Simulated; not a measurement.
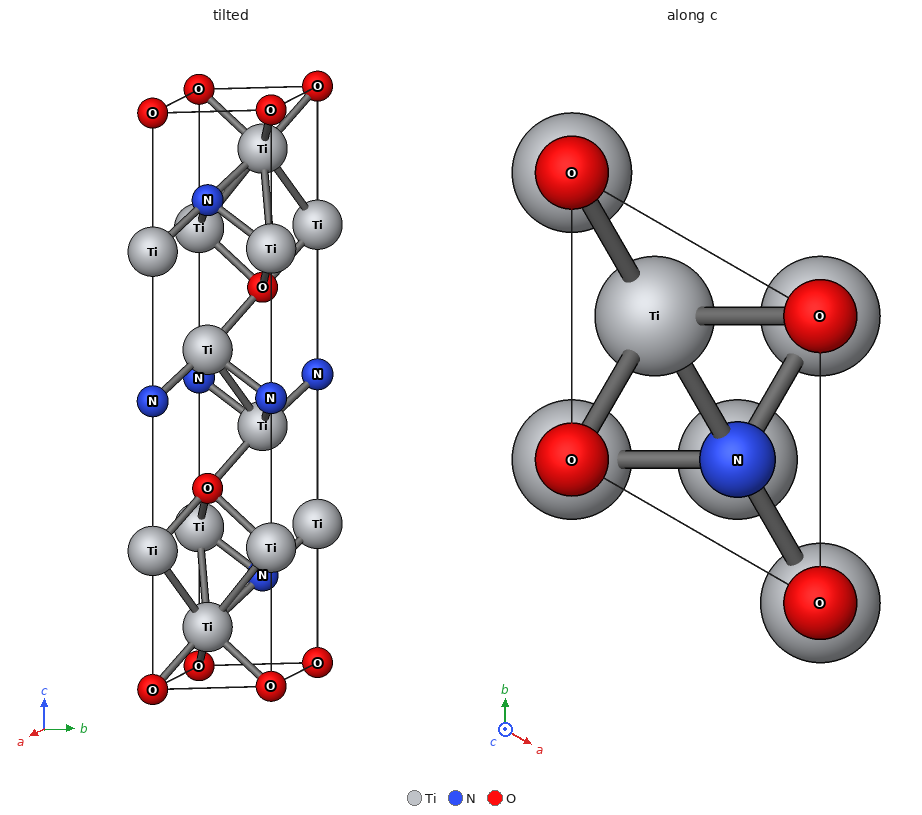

View slightly off an axis and along the c axis, drawn as a ball-and-stick model. The wireframe shows the conventional unit cell.

Ti₂NO, space group R-3m (No. 166), a = 3.020 Å, b = 3.020 Å, c = 14.936 Å, α = 90.00°, β = 90.00°, γ = 120.00°. Provenance: a structure type filled with these elements by a generator (whether the compound takes this form wasn't checked). Earlier steps of the study may have refined or changed the cell and positions. An electronic-structure calculation with the program was run on it.

This one geometry was computed with an electronic-structure code (DFT, plane waves, PAW) at three levels of theory: PBEsol, PBE and r2SCAN.

Question: Which level gives the highest pressure at this volume, and what does that say about its equilibrium volume?

Answer: Highest: PBE (0.0 GPa), which points to the largest equilibrium volume. Lowest, with the smallest volume: PBEsol (-8.5 GPa). Levels within 0.5 GPa of each other can't be told apart.

Question: How does the band gap change with the level of theory?

Answer: All levels give a metal.

Question: Collect the results in a table.

Answer:
| level | cutoff (eV) | k-mesh of the run's cell | gap (eV) | pressure (GPa) |
| --- | --- | --- | --- | --- |
| PBEsol | 420 | 18×18×18 | metal | -8.5 |
| PBE | 420 | 18×18×18 | metal | 0.0 |
| r2SCAN | 500 | 18×18×18 | metal | -3.7 |

Gaps are taken on the k-mesh, the band path or extra points of each run.

Wall-clock times with 4 atoms in the input: PBE single point, 1.8 min; PBEsol single point, 2.1 min; r2SCAN single point, 2.8 min. They ran on one thread of Intel Xeon Platinum 8375C (Ice Lake). Launch command: `dft run input.yaml --threads 1 --pin off --max-ram 2560MiB --backend cpu --events-out ev --progress --plain --runs-dir out`. The times give a sense of scale, and aren't a controlled comparison. The hosts were shared with other jobs. The program was a development build.
